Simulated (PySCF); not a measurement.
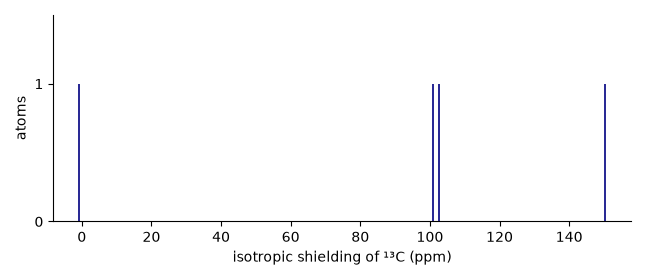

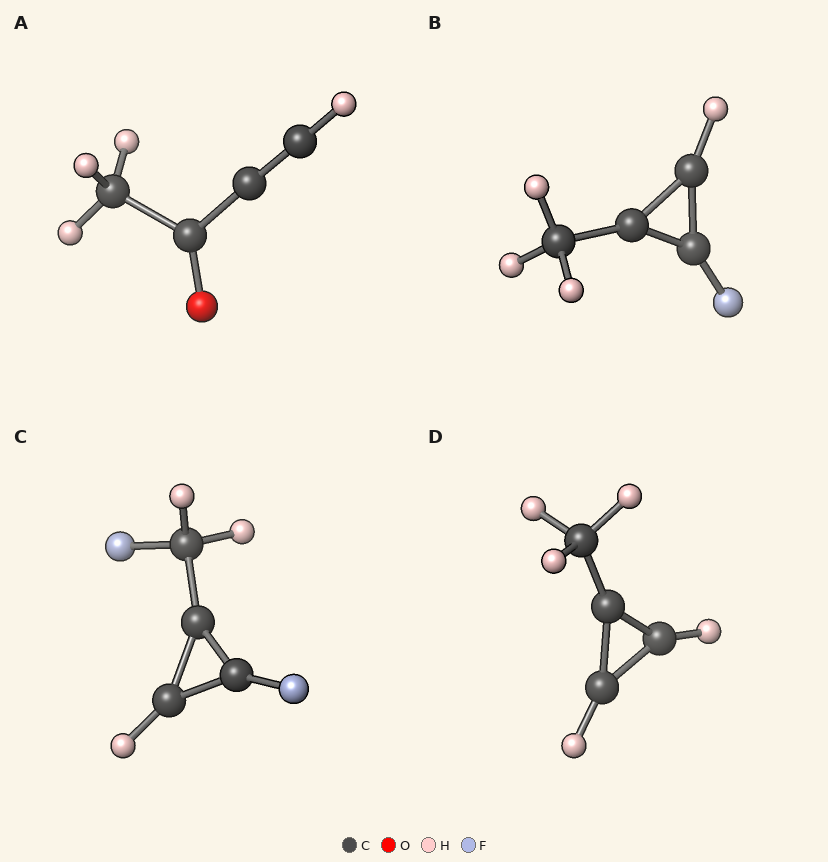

The sticks are computed shieldings of one of the molecules, for one fixed geometry (GFN2-xTB) with near-equal lines merged to their mean. Low shielding means a high chemical shift. Method: GIAO PBE0/pcSseg-1 NMR shielding, non-relativistic, gas phase (PySCF 2.14.0).

### Match the spectrum to a structure.

A, `C#CC(C)=O`. Its 4 C atoms give lines at −0.7, 100.8, 102.5, 150.2 ppm.

Run times: 4 timed runs behind this (PBE0/pcSseg-1 NMR shielding; inputs of 9 atoms) took 3.4 to 7.4 s of wall time each, on one thread (processor not recorded).
